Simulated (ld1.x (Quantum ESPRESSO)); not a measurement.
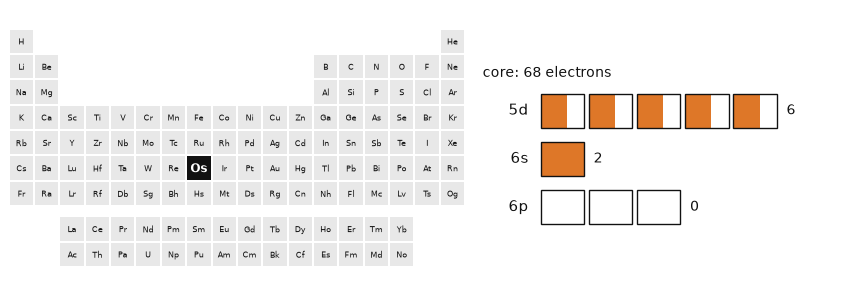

Left, the place of osmium in the periodic table; right, the valence shells of the reference configuration: a box for each of the 2l + 1 orbitals, shaded by the share of the shell that is filled, with the electron count at the right.

## Pseudopotential generation for Os (part 1 of 2)

System: osmium (Os, Z = 76), core [Xe] 4f14, reference valence 5d6 6s2 6p0, valence charge 8.
Method: ultrasoft potential, PBEsol, scalar-relativistic, made with ld1.x (Quantum ESPRESSO) 7.5.

**Key numbers**

- outcome: generated, with a ghost state
- cutoffs needed: 40 Ry and 60 Ry (the cutoffs, on a coarse ladder, from which the occupation-weighted sum of valence levels, in a spherical-Bessel basis at the reference potential, stays within 10 and 1 mRy of its value at 400 Ry); ghost states and empty shells don't enter this sum
- ghost test: ghost state below the valence levels: s at -12.5 eV (spherical-Bessel basis up to 400 Ry, 20 bohr box)
- largest excitation error: -149 meV (all-electron minus pseudo) for 5d4 6s0 6p0, out of 7 test configurations
- lowest eigenvalue of the overlap operator S in a Bessel basis (separate test): 0.17 (p channel)
- density cutoff estimated by the generator: 243 Ry
- range over which the phases arctan(r u′/u) at the test radius agree within 0.05 rad (a looser test near the poles than one of phase shifts): p: up to about 0.9 Ry; d: over the whole range computed; s: not judged, the stored energies step over a narrow level
- hardware: 1 CPU thread, shared host
- wall time: 1.6 s

**Remarks**

The potential has a bound ghost state, so it can't be used as it stands.

**Input**
```
 &input
   title='Os', zed=76., rel=1, dft='PBESOL', iswitch=3,
   config='[Xe] 4f14 5d6 6s2 6p0',
   nld=3, rlderiv=4.65, eminld=-2.0, emaxld=5.0, deld=0.02
 /
 &inputp
   pseudotype=3, tm=.true., lloc=-1, rcloc=2.05,
   nlcc=.false.,
   which_augfun='PSQ', rmatch_augfun_nc=.true.,
   file_pseudopw='Os.UPF', file_wfcaegen='ae.wfc', file_wfcncgen='nc.wfc', file_beta='beta', file_chi='chi', file_wfcusgen='us.wfc'
 /
6
6S  1  0   2.00   0.00  1.90  2.30  0.0
6S  1  0   0.00   1.05  1.90  2.30  0.0
6P  2  1   0.00   0.00  3.30  4.30  0.0
6P  2  1   0.00   3.20  3.30  4.30  0.0
5D  3  2   6.00   0.00  1.25  1.65  0.0
5D  3  2   0.00  -0.15  1.25  1.65  0.0
 &test
   configts(1)='5d6 6s2 6p0'
 /
```

**Input of the test run**
```
 &input
   title='Os', zed=76., rel=1, dft='PBESOL', iswitch=2,
   config='[Xe] 4f14 5d6 6s2 6p0'
 /
 &test
   file_pseudo='Os.UPF', nconf=8,
   configts(1)='5d6 6s2 6p0',
   configts(2)='5d6 6s1 6p0',
   configts(3)='5d6 6s0 6p0',
   configts(4)='5d5 6s0 6p0',
   configts(5)='5d6 6s1 6p1',
   configts(6)='5d6 6s0 6p2',
   configts(7)='5d7 6s0 6p0',
   configts(8)='5d4 6s0 6p0'
 /
```

Command:
```bash
ld1.x < Os.in > Os.out
```

**Output**
```
     Program LD1 v.7.5
     --------------------------- All-electron run ----------------------------

     Os
     scalar relativistic calculation

     atomic number is 76.00
     dft =PBESOL   lsd =0 sic =0 latt =0  beta=0.20 tr2=1.0E-14
     Exchange-correlation= PBESOL
                           (   1   4  10   8   0   0   0)
     mesh =1275 r(mesh) =  98.91557 a.u. xmin = -7.00 dx = 0.01250
     1 Ry =  13.60569312 eV, c = 137.03599908

     n l     nl                  e(Ry)          e(Ha)          e(eV)
     1 0     1S 1( 2.00)     -5428.1758     -2714.0879    -73854.0935
     2 0     2S 1( 2.00)      -945.3856      -472.6928    -12862.6268
     2 1     2P 1( 6.00)      -823.2099      -411.6050    -11200.3415
     3 0     3S 1( 2.00)      -219.9895      -109.9948     -2993.1102
     3 1     3P 1( 6.00)      -184.1242       -92.0621     -2505.1369
     4 0     4S 1( 2.00)       -46.4009       -23.2004      -631.3158
     4 1     4P 1( 6.00)       -34.6380       -17.3190      -471.2743
     3 2     3D 1(10.00)      -144.0654       -72.0327     -1960.1092
     5 0     5S 1( 2.00)        -6.7323        -3.3662       -91.5981
     5 1     5P 1( 6.00)        -3.7382        -1.8691       -50.8611
     4 2     4D 1(10.00)       -20.0430       -10.0215      -272.6991
     4 3     4F 1(14.00)        -3.8235        -1.9118       -52.0217
     5 2     5D 1( 6.00)        -0.4620        -0.2310        -6.2855
     6 0     6S 1( 2.00)        -0.4548        -0.2274        -6.1873
     6 1     6P 1( 0.00)        -0.0906        -0.0453        -1.2329

     final scf error:  2.9E-16 reached in  29 iterations

     Etot =  -34497.821360 Ry,  -17248.910680 Ha, -469366.770842 eV

     Ekin =   38242.691081 Ry,   19121.345541 Ha,  520318.319048 eV
     Encl =  -85517.352213 Ry,  -42758.676107 Ha,-1163522.850902 eV
     Eh   =   13443.271206 Ry,    6721.635603 Ha,  182905.022594 eV
     Exc  =    -666.431434 Ry,    -333.215717 Ha,   -9067.261582 eV

     normalization and overlap integrals

     s(1S/1S) =  1.000000  <r> =   0.0177  <r2> =    0.0004  r(max) =   0.0110
     s(2S/2S) =  1.000000  <r> =   0.0749  <r2> =    0.0066  r(max) =   0.0636
     s(2P/2P) =  1.000000  <r> =   0.0673  <r2> =    0.0055  r(max) =   0.0520
     s(3S/3S) =  1.000000  <r> =   0.1939  <r2> =    0.0430  r(max) =   0.1794
     s(3P/3P) =  1.000000  <r> =   0.1946  <r2> =    0.0439  r(max) =   0.1772
     s(4S/4S) =  1.000000  <r> =   0.4319  <r2> =    0.2106  r(max) =   0.4042
     s(4P/4P) =  1.000000  <r> =   0.4596  <r2> =    0.2402  r(max) =   0.4250
     s(3D/3D) =  1.000000  <r> =   0.1762  <r2> =    0.0364  r(max) =   0.1450
     s(5S/5S) =  1.000000  <r> =   1.0056  <r2> =    1.1355  r(max) =   0.9110
     s(5P/5P) =  1.000000  <r> =   1.1694  <r2> =    1.5497  r(max) =   1.0323
     s(4D/4D) =  1.000000  <r> =   0.4891  <r2> =    0.2769  r(max) =   0.4357
     s(4F/4F) =  1.000000  <r> =   0.5566  <r2> =    0.3823  r(max) =   0.4042
     s(5D/5D) =  1.000000  <r> =   1.8164  <r2> =    3.9945  r(max) =   1.3590
     s(6S/6S) =  1.000000  <r> =   2.9655  <r2> =   10.0668  r(max) =   2.4763
     s(6P/6P) =  1.000000  <r> =   4.6432  <r2> =   25.6773  r(max) =   3.5140

     ------------------------ End of All-electron run ------------------------

     --------------------- Generating US pseudopotential ---------------------

      Generating local potential from pseudized AE potential:
      Matching radius rcloc =   2.0500

      Local pseudo, rcloc= 2.053 Estimated cut-off energy=     5.98 Ry
      Wfc-us  6S rcutus= 2.326  Estimated cut-off energy=     8.00 Ry
      Wfc-us  6S rcutus= 2.326  Estimated cut-off energy=    10.27 Ry
      Wfc-us  6P rcutus= 4.346  Estimated cut-off energy=     4.09 Ry
      Wfc-us  6P rcutus= 4.346  Estimated cut-off energy=     6.31 Ry
      Wfc-us  5D rcutus= 1.639  Estimated cut-off energy=    42.17 Ry
      Wfc-us  5D rcutus= 1.639  Estimated cut-off energy=    42.93 Ry

     Q pseudized with Bessel functions
     Expected ecutrho=     242.5998 due to l1=  2   l2=  2

     ------------------- End of pseudopotential generation -------------------

     --------------------------- All-electron run ----------------------------

     Os
     scalar relativistic calculation

     atomic number is 76.00
     dft =PBESOL   lsd =0 sic =0 latt =0  beta=0.20 tr2=1.0E-14
     Exchange-correlation= PBESOL
                           (   1   4  10   8   0   0   0)
     mesh =1275 r(mesh) =  98.91557 a.u. xmin = -7.00 dx = 0.01250
     1 Ry =  13.60569312 eV, c = 137.03599908

     n l     nl                  e(Ry)          e(Ha)          e(eV)
     1 0     1S 1( 2.00)     -5428.1758     -2714.0879    -73854.0935
     2 0     2S 1( 2.00)      -945.3856      -472.6928    -12862.6268
     2 1     2P 1( 6.00)      -823.2099      -411.6050    -11200.3415
     3 0     3S 1( 2.00)      -219.9895      -109.9948     -2993.1102
     3 1     3P 1( 6.00)      -184.1242       -92.0621     -2505.1369
     4 0     4S 1( 2.00)       -46.4009       -23.2004      -631.3158
     4 1     4P 1( 6.00)       -34.6380       -17.3190      -471.2743
     3 2     3D 1(10.00)      -144.0654       -72.0327     -1960.1092
     5 0     5S 1( 2.00)        -6.7323        -3.3662       -91.5981
     5 1     5P 1( 6.00)        -3.7382        -1.8691       -50.8611
     4 2     4D 1(10.00)       -20.0430       -10.0215      -272.6991
     4 3     4F 1(14.00)        -3.8235        -1.9118       -52.0217
     5 2     5D 1( 6.00)        -0.4620        -0.2310        -6.2855
     6 0     6S 1( 2.00)        -0.4548        -0.2274        -6.1873
     6 1     6P 1( 0.00)        -0.0906        -0.0453        -1.2329

     final scf error:  2.9E-16 reached in  29 iterations

     Etot =  -34497.821360 Ry,  -17248.910680 Ha, -469366.770842 eV

     Ekin =   38242.691081 Ry,   19121.345541 Ha,  520318.319048 eV
     Encl =  -85517.352213 Ry,  -42758.676107 Ha,-1163522.850902 eV
     Eh   =   13443.271206 Ry,    6721.635603 Ha,  182905.022594 eV
     Exc  =    -666.431434 Ry,    -333.215717 Ha,   -9067.261582 eV

     normalization and overlap integrals

     s(1S/1S) =  1.000000  <r> =   0.0177  <r2> =    0.0004  r(max) =   0.0110
     s(2S/2S) =  1.000000  <r> =   0.0749  <r2> =    0.0066  r(max) =   0.0636
     s(2P/2P) =  1.000000  <r> =   0.0673  <r2> =    0.0055  r(max) =   0.0520
     s(3S/3S) =  1.000000  <r> =   0.1939  <r2> =    0.0430  r(max) =   0.1794
     s(3P/3P) =  1.000000  <r> =   0.1946  <r2> =    0.0439  r(max) =   0.1772
     s(4S/4S) =  1.000000  <r> =   0.4319  <r2> =    0.2106  r(max) =   0.4042
     s(4P/4P) =  1.000000  <r> =   0.4596  <r2> =    0.2402  r(max) =   0.4250
     s(3D/3D) =  1.000000  <r> =   0.1762  <r2> =    0.0364  r(max) =   0.1450
     s(5S/5S) =  1.000000  <r> =   1.0056  <r2> =    1.1355  r(max) =   0.9110
     s(5P/5P) =  1.000000  <r> =   1.1694  <r2> =    1.5497  r(max) =   1.0323
     s(4D/4D) =  1.000000  <r> =   0.4891  <r2> =    0.2769  r(max) =   0.4357
     s(4F/4F) =  1.000000  <r> =   0.5566  <r2> =    0.3823  r(max) =   0.4042
     s(5D/5D) =  1.000000  <r> =   1.8164  <r2> =    3.9945  r(max) =   1.3590
     s(6S/6S) =  1.000000  <r> =   2.9655  <r2> =   10.0668  r(max) =   2.4763
     s(6P/6P) =  1.000000  <r> =   4.6432  <r2> =   25.6773  r(max) =   3.5140

     ------------------------ End of All-electron run ------------------------

     Computing logarithmic derivative in   4.65544
     Computing logarithmic derivative in   4.65544
     Computing the partial wave expansion
     R is outside the sphere for l=    0 j= 0.00
     R is outside the sphere for l=    0 j= 0.00
     R is outside the sphere for l=    1 j= 0.00
     R is outside the sphere for l=    1 j= 0.00
     R is outside the sphere for l=    2 j= 0.00
     R is outside the sphere for l=    2 j= 0.00

     ---------------------- Testing the pseudopotential ----------------------

     Os
     scalar relativistic calculation

     atomic number is 76.00   valence charge is  8.00
     dft =PBESOL   lsd =0 sic =0 latt =0  beta=0.20 tr2=1.0E-14
     mesh =1275 r(mesh) =  98.91557 xmin = -7.00 dx = 0.01250

     n l     nl             e AE (Ry)        e PS (Ry)    De AE-PS (Ry)
     3 2     5D   1( 6.00)       -0.46198       -0.46198        0.00000
     1 0     6S   1( 2.00)       -0.45476       -0.45476        0.00000
     2 1     6P   1( 0.00)       -0.09062       -0.09062        0.00000

     eps = 5.7E-15  iter =  4

     Etot =  -34497.821360 Ry,  -17248.910680 Ha, -469366.770842 eV
     Etotps =   -29.910343 Ry,     -14.955172 Ha,    -406.950951 eV

     Ekin =      25.402574 Ry,      12.701287 Ha,     345.619630 eV
     Encl =     -73.787361 Ry,     -36.893681 Ha,   -1003.928195 eV
     Ehrt =      27.914018 Ry,      13.957009 Ha,     379.789563 eV
     Ecxc =      -5.544950 Ry,      -2.772475 Ha,     -75.442893 eV
     Epseu=      -3.894624 Ry,      -1.947312 Ha,     -52.989057 eV

     ---------------------- End of pseudopotential test ----------------------
```

**Output of the test run (extracts)**
```
     ---------------------- Testing the pseudopotential ----------------------

     Os
     scalar relativistic calculation

     atomic number is 76.00   valence charge is  8.00
     dft =PBESOL   lsd =0 sic =0 latt =0  beta=0.20 tr2=1.0E-14
     mesh =1275 r(mesh) =  98.91557 xmin = -7.00 dx = 0.01250

     n l     nl             e AE (Ry)        e PS (Ry)    De AE-PS (Ry)
     3 2     5D   1( 6.00)       -0.46198       -0.46198        0.00000
     1 0     6S   1( 2.00)       -0.45476       -0.45476        0.00000
     2 1     6P   1( 0.00)       -0.09062       -0.09062        0.00000

     eps = 7.6E-15  iter =  3

     Etot =  -34497.821361 Ry,  -17248.910680 Ha, -469366.770844 eV
     Etotps =   -29.910343 Ry,     -14.955172 Ha,    -406.950954 eV

     Ekin =      25.402574 Ry,      12.701287 Ha,     345.619626 eV
     Encl =     -73.787361 Ry,     -36.893681 Ha,   -1003.928195 eV
     Ehrt =      27.914018 Ry,      13.957009 Ha,     379.789563 eV
     Ecxc =      -5.544950 Ry,      -2.772475 Ha,     -75.442893 eV
     Epseu=      -3.894624 Ry,      -1.947312 Ha,     -52.989056 eV

     ---------------------- End of pseudopotential test ----------------------

     ---------------------- Testing the pseudopotential ----------------------

     Os
     scalar relativistic calculation

     atomic number is 76.00   valence charge is  8.00
     dft =PBESOL   lsd =0 sic =0 latt =0  beta=0.20 tr2=1.0E-14
     mesh =1275 r(mesh) =  98.91557 xmin = -7.00 dx = 0.01250

     n l     nl             e AE (Ry)        e PS (Ry)    De AE-PS (Ry)
     3 2     5D   1( 6.00)       -1.04243       -1.04443        0.00201
     1 0     6S   1( 1.00)       -0.96931       -0.96569       -0.00361
     2 1     6P   1( 0.00)       -0.51879       -0.51953        0.00074

     eps = 7.6E-15  iter = 10

     Etot =  -34497.114030 Ry,  -17248.557015 Ha, -469357.147125 eV
     Etotps =   -29.204121 Ry,     -14.602061 Ha,    -397.342314 eV
     dEtot_ae =       0.707330 Ry
     dEtot_ps =       0.706222 Ry,   Delta E=       0.001108 Ry

     Ekin =      26.178288 Ry,      13.089144 Ha,     356.173753 eV
     Encl =     -69.037152 Ry,     -34.518576 Ha,    -939.298298 eV
     Ehrt =      23.523745 Ry,      11.761873 Ha,     320.056858 eV
     Ecxc =      -5.125585 Ry,      -2.562793 Ha,     -69.737137 eV
     Epseu=      -4.743418 Ry,      -2.371709 Ha,     -64.537488 eV

     ---------------------- End of pseudopotential test ----------------------

     ---------------------- Testing the pseudopotential ----------------------

     Os
     scalar relativistic calculation

     atomic number is 76.00   valence charge is  8.00
     dft =PBESOL   lsd =0 sic =0 latt =0  beta=0.20 tr2=1.0E-14
     mesh =1275 r(mesh) =  98.91557 xmin = -7.00 dx = 0.01250

     n l     nl             e AE (Ry)        e PS (Ry)    De AE-PS (Ry)
     3 2     5D   1( 6.00)       -1.68717       -1.68913        0.00195
     1 0     6S   1( 0.00)       -1.52758       -1.50831       -0.01926  !
     2 1     6P   1( 0.00)       -1.00186       -1.00054       -0.00131

     eps = 5.5E-15  iter = 10

     Etot =  -34495.868979 Ry,  -17247.934490 Ha, -469340.207344 eV
     Etotps =   -27.968349 Ry,     -13.984174 Ha,    -380.528770 eV
     dEtot_ae =       1.952381 Ry
     dEtot_ps =       1.941995 Ry,   Delta E=       0.010387 Ry

     Ekin =      27.047037 Ry,      13.523518 Ha,     367.993679 eV
     Encl =     -63.637416 Ry,     -31.818708 Ha,    -865.831157 eV
     Ehrt =      19.246535 Ry,       9.623267 Ha,     261.862444 eV
     Ecxc =      -4.699669 Ry,      -2.349835 Ha,     -63.942255 eV
     Epseu=      -5.924835 Ry,      -2.962417 Ha,     -80.611480 eV

     ---------------------- End of pseudopotential test ----------------------
```

(Continued in part 2.)
